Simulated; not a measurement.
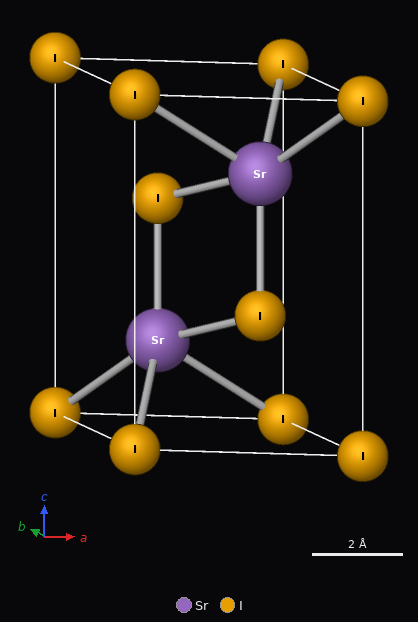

*The input geometry (ball-and-stick view of the cell of the calculation, seen slightly off an axis).*

Near neighbours in the crystal (not all of them lie inside the picture): Sr has 7 I at 3.13 to 3.59 Å; I has 6 Sr at 3.59 Å; I has 4 Sr at 3.13 to 3.23 Å.

## Sr$_{2}$I$_{3}$: single-point calculation

Sr$_{2}$I$_{3}$ (P-3m1, 5 atoms in the cell), computed with DFT PBE, scalar-relativistic, plane waves, PAW, no spin polarisation.

The structure was built on a prototype by a generator; it need not be a known phase. It belongs to a series of runs on one base structure; here: A-type sesquioxide type (P-3m1, No. 164). Figures and captions count atoms from 1; the log counts them from 0 in places.

### The program's output
```
Engine: dft, aarch64-unknown-linux-gnu
Pseudopotentials: kind: paw
Pseudopotential: Sr, paw, valence charge 10, recommended cutoff 420 eV (normal), Sr.paw
Pseudopotential: I, paw, valence charge 17, recommended cutoff 420 eV (normal), I.paw
Functional definition: PBE
  parameter kappa = 0.804
  parameter beta = 0.06672455060314922
  exchange = pbe_x(kappa = kappa, mu = beta*pi^2/3)
  correlation = pbe_c(beta = beta)
Crystal: 5 atoms, lattice volume = 188.399 Å³
Basis set: ecut = 420 eV, 3645 PW (Γ), exchange–correlation on 72×72×108 points (8 copies of the dense FFT grid, shifted against one another)
Bands: 43, of which v1, the nominal top of the filled ones, is band 36 counted from 1 (35 counted from 0)
Symmetry: 12 space group operations
Space group: P-3m1 (ITA 164), of the structure as read, at distance tolerance 5.7e-5 Å
k-points: 14 of 72
Non-local potential: Sr, projectors of the file, l = 0: 3, l = 1: 2, l = 2: 2
Non-local potential: I, projectors of the file, l = 0: 2, l = 1: 2, l = 2: 2, l = 3: 2
PAW form: soft (Blöchl's): semilocal exchange-correlation on the pseudo side does not see the compensation charge
PAW one-centre angular grid: Sr, 110 points (default); XC on 64 Gauss nodes
PAW one-centre angular grid: I, 590 points (default); XC on 64 Gauss nodes
Initial density: superposition of atomic densities (neutral atoms: chi_scale 0, normalization atom), corrected by the library's trained network
Initial wavefunctions: pseudopotential atomic-orbital guess
Functional: x = pbe(κ = 0.804, μ = 0.2195149727645171), c = pbe(β = 0.06672455060314922)
SCF iter   1: F=—  HF=-29633.665602 eV  |F-HF|=—  |Δ(HF+E_count)|=         —  Δρ=2.63e-3  dr2=7.60e-2  ethr=1.77e-3  ⟨swp⟩=13.6  Hψ=3461  notcnv=0
preconditioner: auto → Resta (q_TF=auto, 2.319 Å⁻¹)  ε∞=4.4  [insulator: Δε(μ)=0.178 eV  Ē_g=6.433 eV  σ=0.100 eV  W_gap=0.78  n_scr=34 (ndim 8)  ℏωp=11.8 eV  f_vac=0.048  D(μ)=0.46/eV (n_scr^D=0)  ε∞_Penn≈4.4]
SCF iter   2: F=—  HF=-29633.652742 eV  |F-HF|=—  |Δ(HF+E_count)|=   1.29e-2  Δρ=1.36e-3  dr2=1.54e-2  ethr=1.07e-4  ⟨swp⟩=2.1  Hψ=876  notcnv=0  defer=2
SCF iter   3: F=—  HF=-29633.649548 eV  |F-HF|=—  |Δ(HF+E_count)|=   3.19e-3  Δρ=4.33e-4  dr2=6.58e-4  ethr=2.16e-5  ⟨swp⟩=2.3  Hψ=882  notcnv=0  defer=2
SCF iter   4: F=—  HF=-29633.649675 eV  |F-HF|=—  |Δ(HF+E_count)|=   1.27e-4  Δρ=1.32e-4  dr2=6.09e-5  ethr=9.26e-7  ⟨swp⟩=3.0  Hψ=1116  notcnv=0  defer=2
SCF iter   5: F=—  HF=-29633.649865 eV  |F-HF|=—  |Δ(HF+E_count)|=   1.90e-4  Δρ=4.86e-5  dr2=8.42e-6  ethr=8.58e-8  ⟨swp⟩=2.0  Hψ=957  notcnv=0  defer=14
SCF iter   6: F=—  HF=-29633.649872 eV  |F-HF|=—  |Δ(HF+E_count)|=   6.97e-6  Δρ=1.63e-5  dr2=1.39e-6  ethr=1.19e-8  ⟨swp⟩=2.4  Hψ=951  notcnv=0  defer=14
SCF iter   7: F=—  HF=-29633.649874 eV  |F-HF|=—  |Δ(HF+E_count)|=   1.27e-6  Δρ=4.93e-6  dr2=1.52e-7  ethr=1.96e-9  ⟨swp⟩=2.4  Hψ=754  notcnv=0  defer=14
SCF iter   8: F=-29633.649874 eV  HF=-29633.649874 eV  |F-HF|=5.83e-9  |Δ(HF+E_count)|=   1.23e-7  Δρ=1.45e-6  dr2=9.93e-9  ethr=1.41e-10  ⟨swp⟩=14.1  Hψ=3018  notcnv=0
SCF 1 converged in 8 iterations: F = -29633.649874 eV  dr2 = 9.93e-9
  greatest PAW one-centre occupation: 0.999 electrons in one spin orbital (limit 2), on the I atom at site 4 (counted from 0), in its partial waves of l = 2
```

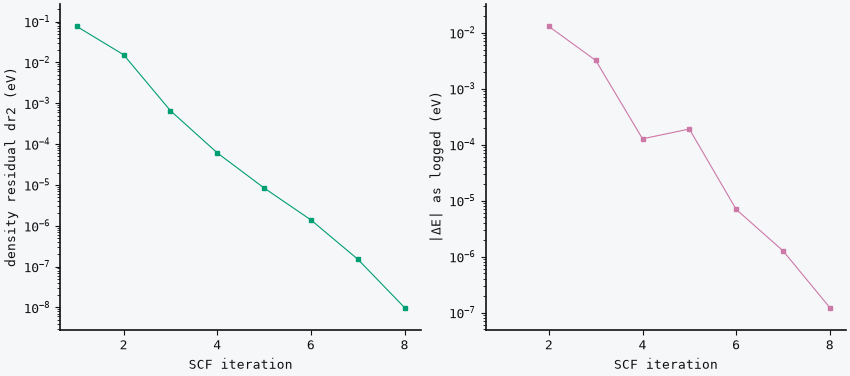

*Convergence of the self-consistent field: density residual dr2 and size of the energy change against the SCF iteration.*

The residual falls at every step.

```
SCF converged after 8 iterations
Free energy (F): -29633.649874 eV
Harris-Foulkes:  -29633.649874 eV  (|F-HF|=5.83e-9)
Internal energy: -29633.647306 eV  (E = F + TS)
E sigma→0 (E₀):  -29633.648590 eV
Entropy (-TS):   -0.002568 eV (-0.514 meV/atom)
Fermi energy:    9.766203 eV
--- Per-component energies (eV) ---
  E_band       = -1311.762698
  E_kinetic    = 1061.970581
  E_local      = -7466.595074  (includes V_loc(G=0)·N_el)
  E_nonlocal   = 132.914949
  E_hartree    = 3503.624550
  E_xc         = -733.212016
  E_vxc        = -713.284186  (∫ρ·V_xc dr)
  E_paw        = -19839.958585  (= ΣΔE_a)
  E_vpaw       = -1334.018956  (= ΣTr[D̂ρ^β])
  E_aug_tail   = -0.000022  (compensation charges beyond the density's cutoff)
  E_ewald      = -6292.391688
  E_smearing   = -0.002568  (= −TS)
  E_closure    = -0.000000  (closes the sum)
  Σ components = -29633.649874   (vs F -29633.649874, Δ=0.00e0)
--- Forces (eV/Å), atoms counted from 1 ---
  atom   1  Sr    -0.00000000     0.00000000    -0.97013435
  atom   2  Sr     0.00000000    -0.00000000     0.97013435
  atom   3  I     -0.00000000     0.00000000     0.00000000
  atom   4  I     -0.00000000     0.00000000     0.17748889
  atom   5  I     -0.00000000    -0.00000000    -0.17748889
  max |Σ_I F_I| component: 2.22e-16 eV/Å
--- Stress (GPa, compression-positive) ---
        4.729641       0.000000       0.000000
        0.000000       4.729641       0.000000
        0.000000       0.000000       2.959842
  P = ⅓ Tr σ = 4.1397 GPa (41.397 kbar)
--- Band table (eV; the first three rows and the last of 14) ---
  k-point 0: bands = ["-37.8709", "-37.8709", "-37.8706", "-37.8706", "-37.8653", "-37.8650", "-37.8650", "-37.8645", "-37.8629", "-37.8629", "-37.6565", "-37.6565", "-37.6430", "-37.6430", "-37.6335", "-27.8570", "-27.8546", "-9.9989", "-9.9308", "-9.9308", "-9.9206", "-9.9206", "-9.8843", "-6.0446", "-5.4329", "-5.1675", "3.5482", "3.7206", "3.7206", "3.7611", "4.0786", "4.0786", "5.2108", "5.2108", "5.6566", "9.1830", "9.8553", "9.8568", "9.8568", "11.1480", "11.1830", "11.1830", "11.7691"]
  k-point 1: bands = ["-37.8709", "-37.8709", "-37.8706", "-37.8706", "-37.8653", "-37.8650", "-37.8650", "-37.8645", "-37.8629", "-37.8629", "-37.6565", "-37.6565", "-37.6430", "-37.6430", "-37.6335", "-27.8562", "-27.8555", "-9.9725", "-9.9281", "-9.9281", "-9.9233", "-9.9233", "-9.9152", "-5.9312", "-5.6133", "-5.0924", "3.1715", "3.5553", "3.5553", "4.4492", "4.4492", "4.6322", "4.8230", "4.9685", "4.9685", "9.9999", "10.4728", "10.4728", "10.6768", "10.6768", "10.8434", "11.0886", "12.1283"]
  k-point 2: bands = ["-37.8709", "-37.8709", "-37.8706", "-37.8706", "-37.8653", "-37.8650", "-37.8649", "-37.8645", "-37.8630", "-37.8629", "-37.6565", "-37.6565", "-37.6430", "-37.6430", "-37.6335", "-27.8566", "-27.8544", "-9.9981", "-9.9560", "-9.9371", "-9.9349", "-9.9224", "-9.8867", "-5.9503", "-5.4196", "-5.1861", "3.1942", "3.4162", "3.6693", "4.2206", "4.2567", "4.5237", "4.7548", "5.1259", "5.4236", "9.4395", "10.0269", "10.1195", "10.2853", "11.0972", "11.1625", "11.3438", "11.7883"]
  k-point 13: bands = ["-37.8709", "-37.8707", "-37.8707", "-37.8704", "-37.8650", "-37.8649", "-37.8649", "-37.8640", "-37.8640", "-37.8629", "-37.6564", "-37.6564", "-37.6430", "-37.6430", "-37.6335", "-27.8543", "-27.8543", "-10.0388", "-10.0388", "-9.9612", "-9.9539", "-9.9037", "-9.9037", "-5.5048", "-5.5048", "-5.2242", "2.9756", "2.9756", "3.1629", "4.6315", "4.6315", "4.6412", "4.8704", "4.8704", "4.8859", "10.1284", "10.3080", "11.0862", "11.0862", "11.2223", "11.5767", "11.5767", "12.2905"]
```

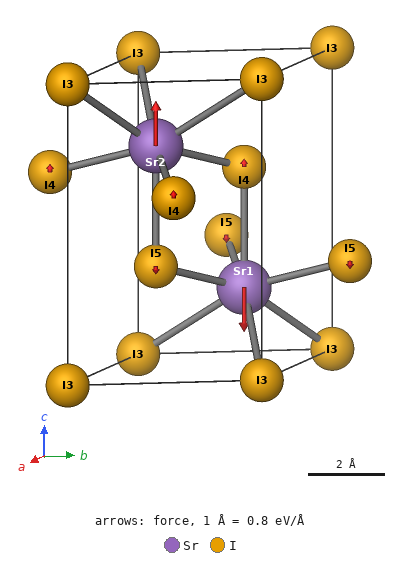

*Forces on the atoms as red arrows (ball-and-stick view of the cell of the calculation, seen slightly off an axis; bonded neighbours outside the cell are drawn too; atoms are numbered from 1 in the order of the input).*

The largest act on Sr1, Sr2 (0.97 eV/Å). The geometry is not a stationary point of this energy.

The run was set up as follows.

### Input
```yaml
crystal:
  lattice:
    - [5.1903235765, 0.0, 0.0]
    - [-2.5951617882, 4.4949520711, 0.0]
    - [0.0, 0.0, 8.0753003868]
  atoms:
    - { symbol: Sr, position: [0.3333333333, 0.6666666667, 0.245] }
    - { symbol: Sr, position: [0.6666666667, 0.3333333333, 0.755] }
    - { symbol: I, position: [0.0, 0.0, 0.0] }
    - { symbol: I, position: [0.3333333333, 0.6666666667, 0.645] }
    - { symbol: I, position: [0.6666666667, 0.3333333333, 0.355] }
basis:
  ecutwfc: 420
kpoints:
  mp_grid: { grid: [6, 6, 2] }
hamiltonian:
  xc: pbe
scf:
  occupations: { method: gaussian, width: 0.1 }
  lower_state_search: "off"
output:
  forces: true
  stress: true
  eigenvalues: true
```

Launch command:
```bash
dft run input.yaml --threads 1 --pin off --max-ram 2560MiB --backend cpu --events-out ev --progress --plain --runs-dir out
```

### Key numbers

| quantity | value |
| --- | --- |
| outcome | converged |
| space group (tolerance 0.01 Å) | P-3m1 (164) |
| electrons treated | 71 |
| free energy | −29633.6499 eV |
| Fermi energy | 9.766 eV |
| gap on the k-point mesh | none (metallic) |
| pressure | 4.14 GPa |
| largest force (length of the vector) | 0.970 eV/Å |
| hardware | 1 thread of Arm Neoverse V1, 24 GiB of memory available, shared host |
| wall time | 7.4 s |
| peak memory | 0.42 GiB |

### Notes

The cell holds an odd number of electrons but the run has no spin polarisation, so it comes out as a metal.
